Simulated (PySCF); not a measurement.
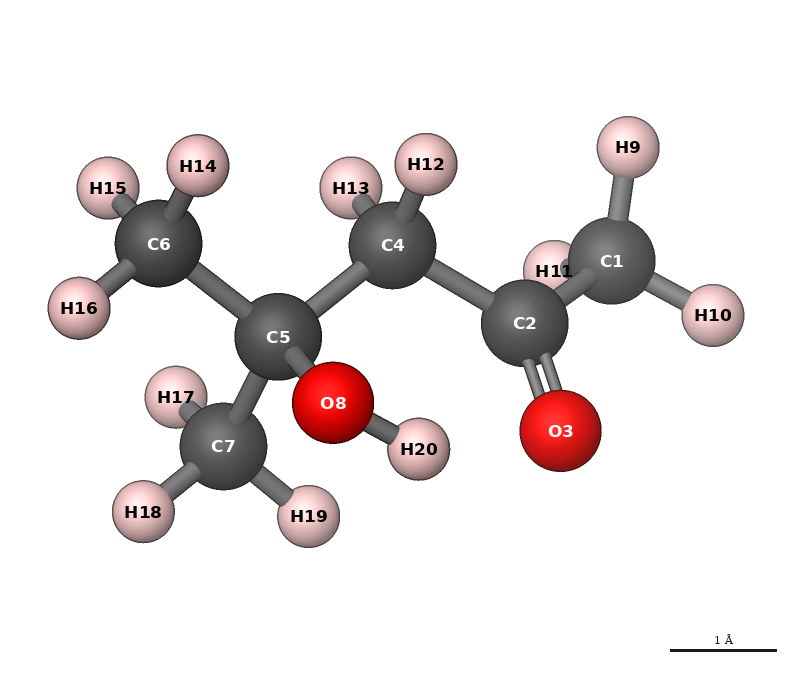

The computed structure is the end point of a PBE0-D3(BJ)/def2-SVP optimisation. No frequency run is at hand to confirm it as a minimum.

Find the hydrogen bonds (donors O, N, F, S or Cl) and give their geometry.

| D–H···A | D–H (Å) | H···A (Å) | angle (°) | kind |
| --- | --- | --- | --- | --- |
| O8–H20···O3 | 0.97 | 1.91 | 140 | intramolecular |

The PBE0-D3(BJ)/def2-SVP geometry optimisation behind this (20 atoms in its input) took 3.7 min of wall time on one thread (processor not recorded).
